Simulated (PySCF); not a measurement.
**Run report: C$_{5}$H$_{7}$ClO, NMR shielding calculation**

System: C$_{5}$H$_{7}$ClO.
Method: GIAO PBE0/pcSseg-1 NMR shielding, non-relativistic, gas phase (PySCF 2.14.0).

The geometry comes from this level: GFN2-xTB. Figures and captions count atoms from 1; the log counts them from 0 in places.

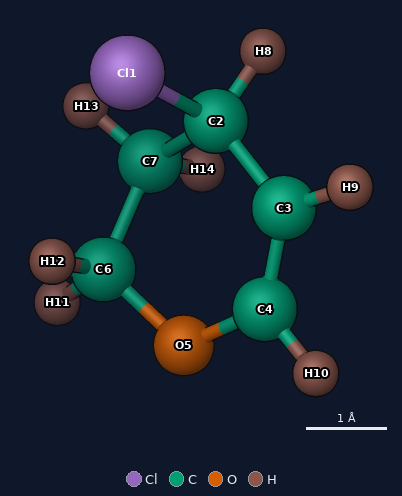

Fig. 1: The input geometry (ball-and-stick view, seen at a tilt; atoms are numbered from 1 in the order of the input).

## The input
```
{"job": {"kind": "nmr", "xc": "PBE0", "basis": "pcSseg-1"}, "charge": 0, "multiplicity": 1}
Cl    -0.451406     1.360011     2.017443
C     -0.117943     1.171508     0.238520
C      1.269687     0.680339     0.029735
C      1.510941    -0.587789    -0.297276
O      0.589546    -1.560548    -0.436084
C     -0.706019    -1.229499     0.035976
C     -1.114267     0.186594    -0.357675
H     -0.253263     2.175290    -0.169332
H      2.081477     1.377391     0.142709
H      2.504508    -0.956856    -0.508515
H     -1.379641    -1.973261    -0.393974
H     -0.719923    -1.319602     1.129835
H     -2.125411     0.390123    -0.007780
H     -1.088964     0.285826    -1.445749
```

The first line tells a small driver script what to run in PySCF; the rest is the geometry in Å.

Launched with:
```bash
OMP_NUM_THREADS=1 python <driver script> task.json out
```

## The program's output
```
coarse grid: 12480 points
cycle   1  E = -729.5280414208  dE =  1.050e+00  |g| = 5.083e-01  |ddm| = 3.364e+00
cycle   2  E = -729.5029897310  dE =  2.505e-02  |g| = 6.538e-01  |ddm| = 9.256e-01
cycle   3  E = -729.5791029573  dE = -7.611e-02  |g| = 1.123e-01  |ddm| = 5.445e-01
cycle   4  E = -729.5812459777  dE = -2.143e-03  |g| = 4.667e-02  |ddm| = 1.197e-01
cycle   5  E = -729.5817203049  dE = -4.743e-04  |g| = 1.306e-02  |ddm| = 4.626e-02
cycle   6  E = -729.5817588093  dE = -3.850e-05  |g| = 3.783e-03  |ddm| = 1.291e-02
cycle   7  E = -729.5817618689  dE = -3.060e-06  |g| = 8.320e-04  |ddm| = 3.481e-03
final grid: 116600 points
cycle   8  E = -729.6338541113  dE = -3.318e-05  |g| = 1.127e-02  |ddm| = 2.946e-02
cycle   9  E = -729.6338209695  dE =  3.314e-05  |g| = 1.743e-02  |ddm| = 1.852e-02
cycle  10  E = -729.6338772607  dE = -5.629e-05  |g| = 2.072e-03  |ddm| = 1.259e-02
cycle  11  E = -729.6338781935  dE = -9.328e-07  |g| = 4.862e-04  |ddm| = 2.217e-03
cycle  12  E = -729.6338782467  dE = -5.317e-08  |g| = 1.167e-04  |ddm| = 4.947e-04
cycle  13  E = -729.6338782498  dE = -3.087e-09  |g| = 3.448e-05  |ddm| = 1.238e-04
cycle  14  E = -729.6338782500  dE = -2.451e-10  |g| = 9.082e-06  |ddm| = 3.492e-05
```

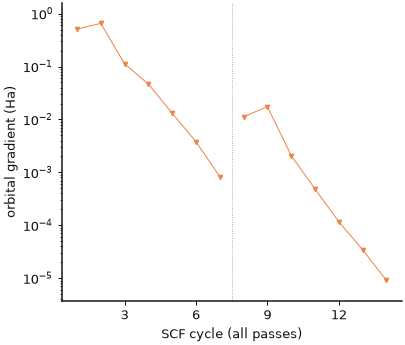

Fig. 2: Convergence of the self-consistent field: orbital gradient against the SCF cycle. The dotted line marks the change from a coarse to the final integration grid. The first 7 cycles use a coarse grid, the final grid takes over at cycle 8, and the field converges after 14 cycles in all.

```
converged SCF energy = -729.6338782500

GIAO shielding tensors (ppm)
atom      isotropic    diamagn.    paramagn.     s11        s22        s33       span
  0 Cl     695.956    1146.882    -450.926    458.146    558.665   1071.058    612.912
  1 C      131.170     245.215    -114.045     95.661    123.413    174.437     78.777
  2 C       79.342     256.261    -176.919    -20.783     99.546    159.263    180.046
  3 C       31.350     247.457    -216.107    -71.488     52.569    112.969    184.456
  4 O      208.686     394.486    -185.800     90.178    199.520    336.361    246.184
  5 C      123.552     244.751    -121.199     97.197    106.624    166.835     69.638
  6 C      151.847     247.824     -95.977    135.617    153.358    166.567     30.950
  7 H       27.174      29.790      -2.615     22.443     25.642     33.439     10.996
  8 H       26.571      30.934      -4.364     24.073     26.566     29.072      4.999
  9 H       25.095      28.462      -3.367     21.928     26.115     27.244      5.317
 10 H       27.445      28.420      -0.975     22.762     26.944     32.630      9.869
 11 H       27.131      28.826      -1.696     22.859     27.572     30.961      8.101
 12 H       29.896      29.781       0.115     25.356     28.897     35.434     10.078
 13 H       29.529      30.096      -0.568     25.563     26.991     36.032     10.470
```

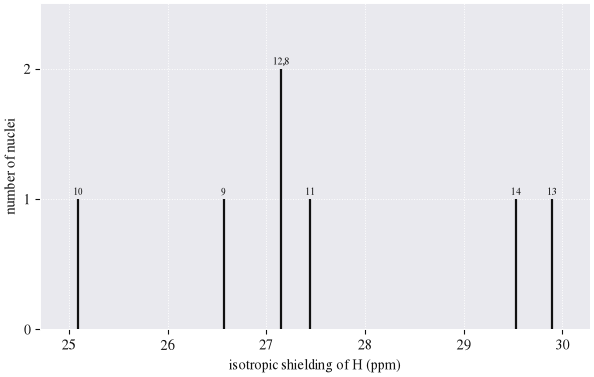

Fig. 3: Isotropic shieldings of the hydrogen nuclei in this fixed geometry, labelled by atom number; shielding grows to the right, so chemical shift grows to the left. The least shielded is H10 (25.1 ppm), the most shielded H13 (29.9 ppm).

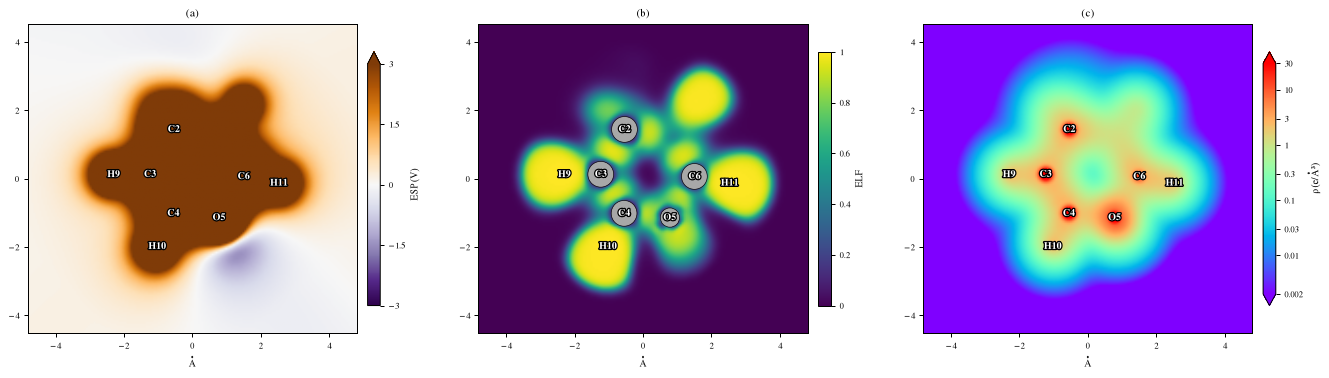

Fig. 4: (a) electrostatic potential; (b) ELF; (c) total electron density on the plane of atoms C3, C4 and H10. Grey discs, where drawn, cover atomic cores. Atoms in the plane: C, O and H.

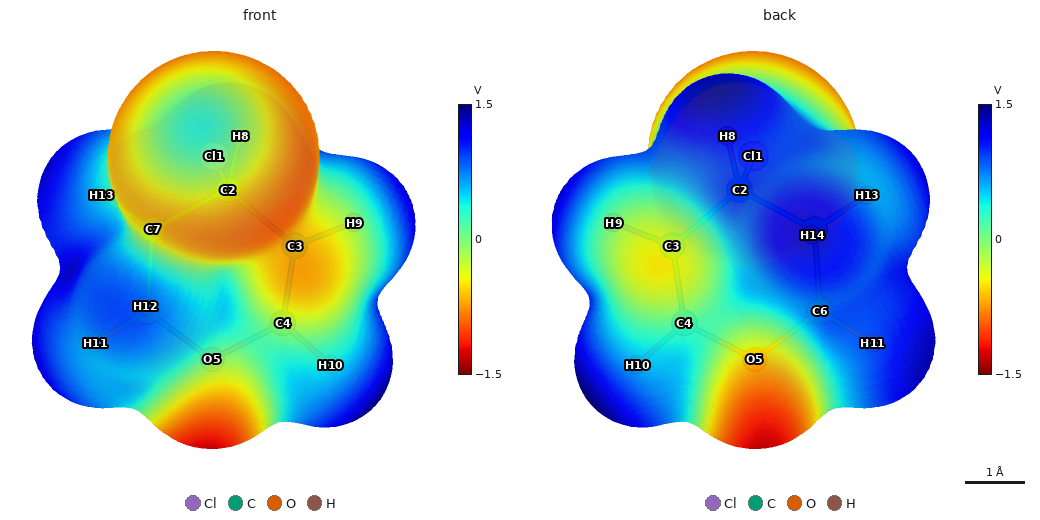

Fig. 5: The electrostatic potential painted on the density surface at 0.004 e/bohr³, seen face on and from behind; the colour scale runs from red (negative) to blue (positive). A positive charge is drawn to the negative regions and a negative charge to the positive ones.

## Key numbers

```tsv
quantity	value
outcome	converged
total energy	−729.633878 hartree
HOMO	−6.82 eV
LUMO	−0.10 eV
dipole moment	1.82 D
isotropic shielding, Cl	696.0 ppm
isotropic shielding, C	31.3 to 151.8 ppm
isotropic shielding, O	208.7 ppm
isotropic shielding, H	25.1 to 29.9 ppm
hardware	1 CPU thread, shared host
wall time	25 s
peak memory	0.74 GiB
```

Hardware used: one thread of Arm Neoverse V1. The machine was shared with other jobs.
